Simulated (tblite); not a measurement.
**Geometry relaxation of C6H5ClF8**

The run: geometry relaxation of C6H5ClF8. Method and program: GFN2-xTB geometry optimisation, gas phase (tblite 0.8.0).

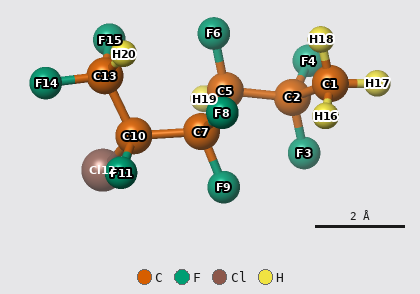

*The input geometry (ball-and-stick view, seen at a tilt; atoms are numbered from 1 in the order of the input).*

Bond lengths as drawn: C–C 1.50 to 1.53 Å, C–Cl 1.80 Å, C–F 1.35 to 1.38 Å and C–H 1.08 to 1.10 Å.

### Input file
```
{"job": {"xc": "GFN2-xTB", "basis": "xTB", "kind": "relax"}, "charge": 0, "multiplicity": 1}
C     -2.266200     0.893000    -0.765000
C     -1.965000    -0.331000     0.049300
F     -2.089700    -1.442600    -0.718100
F     -2.924900    -0.445200     1.010900
C     -0.604600    -0.359300     0.756400
F     -0.527300     0.714700     1.590400
C      0.557800    -0.288900    -0.231700
F      0.570400     0.953400    -0.801700
F      0.340900    -1.165600    -1.253700
C      1.944600    -0.559000     0.355300
F      2.854200    -0.400200    -0.669200
Cl     2.099700    -2.263500     0.922100
C      2.306200     0.422400     1.468200
F      3.608600     0.242700     1.843000
F      1.562400     0.211500     2.572600
H     -1.659700     0.950500    -1.652300
H     -3.318000     0.867400    -1.089400
H     -2.145500     1.804300    -0.177100
H     -0.552100    -1.259300     1.367900
H      2.203100     1.465200     1.154000
```

The first line tells a small driver script what to run in tblite; the rest is the geometry in Å.

Hardware: 1 CPU thread, shared host.

Launched with:
```bash
OMP_NUM_THREADS=1 python <driver script> task.json out
```

### Output
```
step      E/eV     max force
  0   -1572.55328    1.121
  1   -1572.61458    0.389
  2   -1572.62857    0.231
  3   -1572.63879    0.218
  4   -1572.64485    0.163
  5   -1572.64914    0.154
  6   -1572.65370    0.135
  7   -1572.65838    0.150
  8   -1572.66264    0.141
  9   -1572.66557    0.102
 10   -1572.66754    0.112
 11   -1572.66925    0.100
 12   -1572.67082    0.101
 13   -1572.67205    0.083
 14   -1572.67297    0.070
 15   -1572.67378    0.079
 16   -1572.67458    0.070
 17   -1572.67539    0.071
 18   -1572.67620    0.079
 19   -1572.67709    0.081
 20   -1572.67810    0.071
 21   -1572.67909    0.064
 22   -1572.67992    0.065
 23   -1572.68058    0.065
 24   -1572.68112    0.057
 25   -1572.68157    0.053
 26   -1572.68193    0.045
 27   -1572.68223    0.044
 28   -1572.68256    0.042
 29   -1572.68291    0.042
 30   -1572.68322    0.040
 31   -1572.68322    0.040
 32   -1572.68335    0.030
 33   -1572.68359    0.026
 34   -1572.68365    0.023
 35   -1572.68380    0.021
 36   -1572.68388    0.019
 37   -1572.68401    0.025
 38   -1572.68413    0.024
 39   -1572.68428    0.027
 40   -1572.68442    0.025
 41   -1572.68457    0.027
 42   -1572.68473    0.029
 43   -1572.68489    0.029
 44   -1572.68506    0.025
 45   -1572.68524    0.035
 46   -1572.68541    0.033
 47   -1572.68560    0.032
 48   -1572.68582    0.039
 49   -1572.68611    0.042
 50   -1572.68648    0.042
 51   -1572.68692    0.042
 52   -1572.68741    0.044
 53   -1572.68794    0.048
 54   -1572.68845    0.056
 55   -1572.68888    0.042
 56   -1572.68922    0.042
 57   -1572.68950    0.036
 58   -1572.68983    0.047
 59   -1572.69021    0.050
 60   -1572.69063    0.041
 61   -1572.69107    0.046
 62   -1572.69150    0.045
 63   -1572.69187    0.051
 64   -1572.69213    0.031
 65   -1572.69232    0.032
 66   -1572.69249    0.031
 67   -1572.69273    0.053
 68   -1572.69300    0.055
 69   -1572.69322    0.032
 70   -1572.69336    0.025
 71   -1572.69349    0.025
 72   -1572.69365    0.038
 73   -1572.69380    0.034
 74   -1572.69390    0.017
 75   -1572.69395    0.022
 76   -1572.69399    0.016
 77   -1572.69403    0.012
 78   -1572.69407    0.010
 79   -1572.69409    0.012
 80   -1572.69411    0.010
 81   -1572.69413    0.009
 82   -1572.69415    0.008
 83   -1572.69416    0.007
 84   -1572.69417    0.007
 85   -1572.69418    0.006
 86   -1572.69419    0.007
 87   -1572.69420    0.006
 88   -1572.69420    0.006
 89   -1572.69421    0.006
 90   -1572.69422    0.006
 91   -1572.69423    0.006
 92   -1572.69424    0.007
 93   -1572.69425    0.008
 94   -1572.69427    0.008
 95   -1572.69429    0.009
 96   -1572.69431    0.007
 97   -1572.69433    0.008
 98   -1572.69434    0.007
 99   -1572.69435    0.006
100   -1572.69436    0.007
101   -1572.69437    0.007
102   -1572.69438    0.006
103   -1572.69439    0.005
104   -1572.69440    0.005
105   -1572.69441    0.005
106   -1572.69441    0.005
107   -1572.69441    0.004
108   -1572.69442    0.004
```

### Trajectory as extended XYZ (Å, eV, eV/Å), 11 of the 12 frames kept, from step=0 to step=108
```
20
Properties=species:S:1:pos:R:3:forces:R:3 step=0 energy=-1572.55328
C    -2.2662    0.8930   -0.7650   -0.7000   0.7280  -0.2440
C    -1.9650   -0.3310    0.0493   -0.6450   0.1600  -0.1890
F    -2.0897   -1.4426   -0.7181   -0.0290  -0.1500   0.1510
F    -2.9249   -0.4452    1.0109    0.0830  -0.2320   0.1120
C    -0.6046   -0.3593    0.7564   -0.0460  -0.0280   0.2120
F    -0.5273    0.7147    1.5904   -0.1970   0.2100  -0.1140
C     0.5578   -0.2889   -0.2317   -0.2910  -0.2060  -0.7620
F     0.5704    0.9534   -0.8017    0.1950  -0.2680   0.0970
F     0.3409   -1.1656   -1.2537    0.1960   0.4090   0.3240
C     1.9446   -0.5590    0.3553    0.7410  -0.4480  -0.3940
F     2.8542   -0.4002   -0.6692   -0.3670   0.0590   0.4860
Cl    2.0997   -2.2635    0.9221   -0.1960   0.3820  -0.0720
C     2.3062    0.4224    1.4682    0.8230  -0.0230   0.7610
F     3.6086    0.2427    1.8430   -0.6900   0.0100  -0.2220
F     1.5624    0.2115    2.5726    0.3950  -0.1000  -0.2130
H    -1.6597    0.9505   -1.6523    0.2720  -0.0620  -0.2050
H    -3.3180    0.8674   -1.0894    0.2940  -0.1880   0.1630
H    -2.1455    1.8043   -0.1771    0.1520  -0.1880   0.0510
H    -0.5521   -1.2593    1.3679    0.1130  -0.2630   0.1490
H     2.2031    1.4652    1.1540   -0.1040   0.1990  -0.0930
20
Properties=species:S:1:pos:R:3:forces:R:3 step=9 energy=-1572.66557
C    -2.2981    0.9018   -0.7735   -0.0100   0.0540  -0.0650
C    -2.0121   -0.3380    0.0441   -0.0530   0.0250  -0.0830
F    -2.1370   -1.4615   -0.7042    0.0120  -0.0540  -0.0250
F    -2.9451   -0.4773    1.0257    0.0650   0.0060   0.0240
C    -0.6246   -0.3554    0.7399   -0.0270   0.0230  -0.0110
F    -0.5689    0.7489    1.5394    0.0630   0.0360   0.0020
C     0.5612   -0.2904   -0.2463    0.0070   0.0460  -0.0010
F     0.6209    0.9487   -0.8011   -0.0580   0.0630  -0.0260
F     0.3708   -1.1445   -1.2677    0.0130   0.0210   0.0010
C     1.9652   -0.5601    0.3602   -0.0010  -0.0600   0.0400
F     2.8642   -0.3787   -0.6422   -0.0020  -0.0750   0.0160
Cl    2.0509   -2.2436    0.9315    0.0100  -0.0010  -0.0140
C     2.3499    0.4220    1.4894   -0.0240  -0.0120   0.0070
F     3.6373    0.2489    1.8211   -0.0020   0.0140  -0.0660
F     1.6311    0.1711    2.5929    0.0120   0.0010   0.0440
H    -1.6567    0.9396   -1.6476    0.0220  -0.0790  -0.0520
H    -3.3351    0.8723   -1.0987   -0.0210  -0.0010   0.0330
H    -2.1260    1.7898   -0.1723   -0.0450  -0.0100   0.0700
H    -0.5488   -1.2480    1.3730    0.0270  -0.0050   0.0260
H     2.1958    1.4652    1.1681    0.0130   0.0080   0.0800
20
Properties=species:S:1:pos:R:3:forces:R:3 step=19 energy=-1572.67709
C    -2.3148    0.8920   -0.7846    0.0100   0.0230  -0.0060
C    -2.0162   -0.3405    0.0359    0.0190  -0.0200  -0.0030
F    -2.1351   -1.4710   -0.7035    0.0110  -0.0360   0.0140
F    -2.9318   -0.4799    1.0331   -0.0010  -0.0130  -0.0060
C    -0.6229   -0.3397    0.7249   -0.0140  -0.0030   0.0070
F    -0.5573    0.7769    1.5097    0.0340  -0.0190   0.0090
C     0.5640   -0.2744   -0.2577   -0.0120   0.0320   0.0290
F     0.6180    0.9715   -0.7989    0.0340   0.0120  -0.0120
F     0.3836   -1.1178   -1.2896    0.0030   0.0250   0.0190
C     1.9565   -0.5616    0.3710   -0.0260   0.0260  -0.0210
F     2.8704   -0.4139   -0.6218    0.0270   0.0230  -0.0140
Cl    2.0157   -2.2454    0.9429   -0.0350  -0.0190   0.0350
C     2.3565    0.4174    1.5035   -0.0250  -0.0410  -0.0150
F     3.6574    0.2497    1.7802    0.0170   0.0360  -0.0140
F     1.6816    0.1415    2.6294   -0.0270  -0.0240  -0.0080
H    -1.6793    0.9171   -1.6632    0.0230  -0.0040  -0.0440
H    -3.3542    0.8721   -1.0984   -0.0510  -0.0470   0.0170
H    -2.1382    1.7709   -0.1733   -0.0030   0.0810   0.0050
H    -0.5396   -1.2231    1.3715    0.0070   0.0150   0.0090
H     2.1806    1.4689    1.2208    0.0100  -0.0470  -0.0020
20
Properties=species:S:1:pos:R:3:forces:R:3 step=29 energy=-1572.68291
C    -2.3263    0.8846   -0.7951   -0.0110   0.0040   0.0090
C    -2.0039   -0.3345    0.0380    0.0150  -0.0040   0.0160
F    -2.1044   -1.4748   -0.6921    0.0060   0.0040   0.0180
F    -2.9209   -0.4817    1.0328    0.0030   0.0010   0.0090
C    -0.6118   -0.3185    0.7264    0.0000  -0.0100  -0.0070
F    -0.5364    0.7964    1.5132   -0.0200  -0.0160  -0.0260
C     0.5701   -0.2526   -0.2623   -0.0100   0.0070   0.0170
F     0.6360    0.9978   -0.7921    0.0160  -0.0070   0.0110
F     0.3826   -1.0832   -1.3033   -0.0050   0.0240   0.0170
C     1.9521   -0.5667    0.3717   -0.0060   0.0290  -0.0300
F     2.8789   -0.4380   -0.6107    0.0170  -0.0140  -0.0130
Cl    1.9617   -2.2482    0.9566    0.0100  -0.0300  -0.0150
C     2.3554    0.4032    1.5086   -0.0030  -0.0190  -0.0050
F     3.6652    0.2610    1.7563   -0.0020   0.0160   0.0150
F     1.7040    0.0921    2.6396   -0.0030   0.0220   0.0020
H    -1.7071    0.9039   -1.6870   -0.0040  -0.0110  -0.0050
H    -3.3735    0.8362   -1.0815   -0.0210  -0.0090  -0.0350
H    -2.1575    1.7810   -0.2054    0.0180   0.0180   0.0090
H    -0.5237   -1.2019    1.3731    0.0030   0.0210   0.0000
H     2.1545    1.4546    1.2452   -0.0040  -0.0280   0.0140
20
Properties=species:S:1:pos:R:3:forces:R:3 step=39 energy=-1572.68428
C    -2.3288    0.8814   -0.7966    0.0010  -0.0040  -0.0070
C    -2.0044   -0.3356    0.0415    0.0100   0.0160   0.0000
F    -2.1050   -1.4794   -0.6830   -0.0030   0.0150   0.0220
F    -2.9162   -0.4795    1.0420   -0.0030   0.0050  -0.0180
C    -0.6111   -0.3135    0.7275    0.0040  -0.0050  -0.0100
F    -0.5434    0.8055    1.5085    0.0060  -0.0140  -0.0100
C     0.5719   -0.2484   -0.2603    0.0050   0.0080   0.0080
F     0.6448    1.0048   -0.7822    0.0040   0.0030   0.0020
F     0.3775   -1.0706   -1.3065    0.0020   0.0140   0.0120
C     1.9555   -0.5712    0.3687   -0.0070   0.0090   0.0000
F     2.8819   -0.4418   -0.6142   -0.0030   0.0130   0.0070
Cl    1.9658   -2.2588    0.9410   -0.0050   0.0120  -0.0010
C     2.3552    0.3981    1.5093   -0.0080  -0.0110  -0.0080
F     3.6642    0.2642    1.7648   -0.0120  -0.0060  -0.0030
F     1.6994    0.0900    2.6389   -0.0050  -0.0160  -0.0120
H    -1.7092    0.8968   -1.6885    0.0110  -0.0170   0.0020
H    -3.3748    0.8328   -1.0905   -0.0010  -0.0100   0.0120
H    -2.1572    1.7815   -0.2117   -0.0070  -0.0150  -0.0010
H    -0.5205   -1.1937    1.3777    0.0040   0.0160   0.0100
H     2.1493    1.4482    1.2455    0.0070  -0.0130  -0.0050
20
Properties=species:S:1:pos:R:3:forces:R:3 step=58 energy=-1572.68983
C    -2.3195    0.8329   -0.8274   -0.0090  -0.0050  -0.0020
C    -1.9903   -0.3338    0.0773   -0.0200   0.0230   0.0050
F    -2.0873   -1.5203   -0.5774   -0.0030   0.0350   0.0150
F    -2.8986   -0.4215    1.0859   -0.0160  -0.0060   0.0040
C    -0.5942   -0.2666    0.7487   -0.0070   0.0010  -0.0140
F    -0.5323    0.8758    1.4956   -0.0280  -0.0070  -0.0090
C     0.5666   -0.1980   -0.2646    0.0230   0.0030   0.0060
F     0.6500    1.0707   -0.7460    0.0120  -0.0040  -0.0120
F     0.3365   -0.9795   -1.3343    0.0070   0.0020   0.0140
C     1.9497   -0.5606    0.3353    0.0170  -0.0390   0.0200
F     2.8774   -0.3971   -0.6399    0.0040   0.0330   0.0100
Cl    1.9509   -2.2719    0.8389   -0.0160   0.0230  -0.0160
C     2.3397    0.3549    1.5208    0.0150  -0.0060  -0.0120
F     3.6365    0.1860    1.8106    0.0070  -0.0160   0.0060
F     1.6409    0.0145    2.6162    0.0360   0.0020  -0.0040
H    -1.6856    0.8128   -1.7094   -0.0200  -0.0130   0.0020
H    -3.3612    0.7539   -1.1297    0.0060  -0.0060  -0.0080
H    -2.1698    1.7635   -0.2849    0.0000  -0.0240  -0.0070
H    -0.4766   -1.1229    1.4254   -0.0040   0.0010  -0.0090
H     2.1624    1.4177    1.2907   -0.0030   0.0030   0.0080
20
Properties=species:S:1:pos:R:3:forces:R:3 step=68 energy=-1572.69300
C    -2.3279    0.8025   -0.8499   -0.0040  -0.0060  -0.0080
C    -1.9928   -0.3282    0.0962   -0.0060   0.0110  -0.0130
F    -2.0862   -1.5373   -0.5166    0.0030   0.0220   0.0050
F    -2.8957   -0.3867    1.1115    0.0020   0.0090  -0.0080
C    -0.5925   -0.2328    0.7555    0.0070  -0.0110  -0.0120
F    -0.5436    0.9152    1.4942    0.0090  -0.0120  -0.0130
C     0.5656   -0.1628   -0.2637    0.0230   0.0000   0.0020
F     0.6602    1.1046   -0.7427   -0.0230   0.0140   0.0120
F     0.3247   -0.9397   -1.3354   -0.0120   0.0070   0.0050
C     1.9483   -0.5451    0.3252    0.0170  -0.0470   0.0220
F     2.8791   -0.3521   -0.6423   -0.0150   0.0150   0.0000
Cl    1.9314   -2.2732    0.7662    0.0110   0.0090   0.0080
C     2.3494    0.3272    1.5382    0.0060  -0.0040  -0.0070
F     3.6419    0.1260    1.8271    0.0020  -0.0060  -0.0050
F     1.6427   -0.0307    2.6229    0.0060   0.0100  -0.0100
H    -1.6897    0.7513   -1.7275   -0.0130   0.0000  -0.0070
H    -3.3666    0.7044   -1.1566   -0.0010   0.0050   0.0080
H    -2.1844    1.7531   -0.3416   -0.0120  -0.0200  -0.0090
H    -0.4602   -1.0837    1.4361   -0.0020   0.0020   0.0120
H     2.1912    1.3987    1.3352    0.0010   0.0010   0.0190
20
Properties=species:S:1:pos:R:3:forces:R:3 step=78 energy=-1572.69407
C    -2.3351    0.7908   -0.8638   -0.0010  -0.0030  -0.0020
C    -1.9932   -0.3237    0.0985    0.0000   0.0030   0.0020
F    -2.0875   -1.5416   -0.4961    0.0020   0.0040   0.0020
F    -2.8949   -0.3653    1.1157   -0.0040  -0.0050   0.0000
C    -0.5925   -0.2238    0.7580    0.0030   0.0000  -0.0010
F    -0.5427    0.9283    1.4902   -0.0030  -0.0050   0.0070
C     0.5660   -0.1531   -0.2594    0.0050   0.0050  -0.0020
F     0.6580    1.1182   -0.7285    0.0020   0.0090  -0.0020
F     0.3218   -0.9215   -1.3366   -0.0040  -0.0010   0.0000
C     1.9499   -0.5415    0.3239    0.0040  -0.0020   0.0030
F     2.8770   -0.3328   -0.6445   -0.0050   0.0010  -0.0030
Cl    1.9381   -2.2730    0.7451    0.0020  -0.0060   0.0060
C     2.3575    0.3155    1.5456    0.0050   0.0020   0.0000
F     3.6487    0.0988    1.8295    0.0050   0.0000   0.0010
F     1.6496   -0.0473    2.6277   -0.0060  -0.0020  -0.0080
H    -1.7029    0.7296   -1.7449   -0.0020   0.0000  -0.0010
H    -3.3755    0.6837   -1.1619   -0.0010   0.0020   0.0030
H    -2.1949    1.7485   -0.3693    0.0020  -0.0010  -0.0080
H    -0.4609   -1.0699    1.4448   -0.0050  -0.0020   0.0010
H     2.2085    1.3909    1.3578    0.0000   0.0010  -0.0010
20
Properties=species:S:1:pos:R:3:forces:R:3 step=88 energy=-1572.69420
C    -2.3367    0.7885   -0.8672    0.0020  -0.0020   0.0030
C    -1.9932   -0.3220    0.0994    0.0030  -0.0010   0.0030
F    -2.0853   -1.5418   -0.4919   -0.0010   0.0010  -0.0020
F    -2.8957   -0.3628    1.1160   -0.0010   0.0010  -0.0020
C    -0.5929   -0.2212    0.7600    0.0020  -0.0020   0.0000
F    -0.5444    0.9288    1.4952   -0.0010  -0.0020   0.0000
C     0.5663   -0.1495   -0.2570   -0.0020   0.0020  -0.0030
F     0.6596    1.1225   -0.7241    0.0000   0.0050   0.0030
F     0.3198   -0.9155   -1.3355   -0.0010  -0.0020  -0.0010
C     1.9512   -0.5409    0.3228   -0.0030   0.0050   0.0000
F     2.8753   -0.3310   -0.6481   -0.0010  -0.0010   0.0020
Cl    1.9407   -2.2725    0.7433   -0.0020  -0.0040  -0.0010
C     2.3602    0.3134    1.5457    0.0010   0.0020   0.0030
F     3.6502    0.0936    1.8322    0.0010  -0.0020  -0.0010
F     1.6484   -0.0509    2.6249   -0.0010   0.0010   0.0020
H    -1.7067    0.7221   -1.7495   -0.0040  -0.0010   0.0000
H    -3.3782    0.6804   -1.1613    0.0030   0.0020  -0.0010
H    -2.1947    1.7490   -0.3789    0.0030  -0.0020  -0.0020
H    -0.4625   -1.0691    1.4451    0.0000  -0.0010   0.0010
H     2.2135    1.3896    1.3608    0.0010   0.0020  -0.0050
20
Properties=species:S:1:pos:R:3:forces:R:3 step=98 energy=-1572.69434
C    -2.3346    0.7860   -0.8698    0.0000  -0.0030   0.0030
C    -1.9933   -0.3231    0.0994    0.0020  -0.0030   0.0020
F    -2.0851   -1.5429   -0.4921    0.0000  -0.0040   0.0030
F    -2.8980   -0.3629    1.1140    0.0000   0.0020  -0.0030
C    -0.5941   -0.2233    0.7628    0.0000   0.0010  -0.0010
F    -0.5479    0.9233    1.5032   -0.0050   0.0010  -0.0020
C     0.5648   -0.1451   -0.2537   -0.0020   0.0000  -0.0040
F     0.6573    1.1296   -0.7140    0.0010   0.0020   0.0030
F     0.3180   -0.9054   -1.3362    0.0020  -0.0020  -0.0040
C     1.9496   -0.5398    0.3236   -0.0020   0.0050  -0.0040
F     2.8727   -0.3307   -0.6483    0.0020  -0.0020  -0.0030
Cl    1.9357   -2.2723    0.7410    0.0010   0.0020   0.0030
C     2.3626    0.3142    1.5452    0.0010   0.0010   0.0020
F     3.6514    0.0883    1.8325    0.0020  -0.0020   0.0000
F     1.6487   -0.0429    2.6251    0.0000  -0.0020   0.0020
H    -1.7125    0.7098   -1.7571    0.0020  -0.0010   0.0060
H    -3.3788    0.6834   -1.1560   -0.0010   0.0060   0.0000
H    -2.1818    1.7482   -0.3881    0.0020  -0.0030  -0.0010
H    -0.4620   -1.0740    1.4442   -0.0060   0.0010  -0.0030
H     2.2220    1.3905    1.3560    0.0010   0.0030   0.0000
20
Properties=species:S:1:pos:R:3:forces:R:3 step=108 energy=-1572.69442
C    -2.3332    0.7838   -0.8708    0.0000  -0.0010   0.0010
C    -1.9945   -0.3253    0.0991    0.0010  -0.0010   0.0010
F    -2.0858   -1.5460   -0.4905   -0.0030  -0.0010  -0.0020
F    -2.8999   -0.3633    1.1130    0.0000   0.0000  -0.0010
C    -0.5958   -0.2248    0.7630    0.0000   0.0010   0.0010
F    -0.5523    0.9206    1.5052   -0.0010   0.0000   0.0010
C     0.5638   -0.1423   -0.2526   -0.0020   0.0000  -0.0010
F     0.6557    1.1342   -0.7078    0.0010   0.0010   0.0010
F     0.3184   -0.8987   -1.3383    0.0000  -0.0020   0.0000
C     1.9487   -0.5382    0.3236   -0.0020  -0.0010  -0.0020
F     2.8711   -0.3315   -0.6496    0.0000   0.0000  -0.0010
Cl    1.9332   -2.2704    0.7429    0.0000   0.0010   0.0010
C     2.3646    0.3153    1.5446    0.0000  -0.0010   0.0000
F     3.6527    0.0846    1.8317    0.0010   0.0000   0.0010
F     1.6496   -0.0390    2.6247    0.0010  -0.0010   0.0010
H    -1.7142    0.7018   -1.7596    0.0000   0.0010   0.0000
H    -3.3791    0.6890   -1.1532   -0.0010   0.0000   0.0000
H    -2.1721    1.7457   -0.3912    0.0010   0.0000  -0.0010
H    -0.4640   -1.0767    1.4427    0.0020   0.0020   0.0010
H     2.2279    1.3920    1.3551    0.0010   0.0010   0.0000
```

### Summary

| quantity | value |
| --- | --- |
| outcome | converged |
| total energy | −1572.6944 eV |
| wall time | 1.3 s |
| peak memory | 0.21 GiB |

Hardware used: one thread of Arm Neoverse V1. The machine was shared with other jobs.
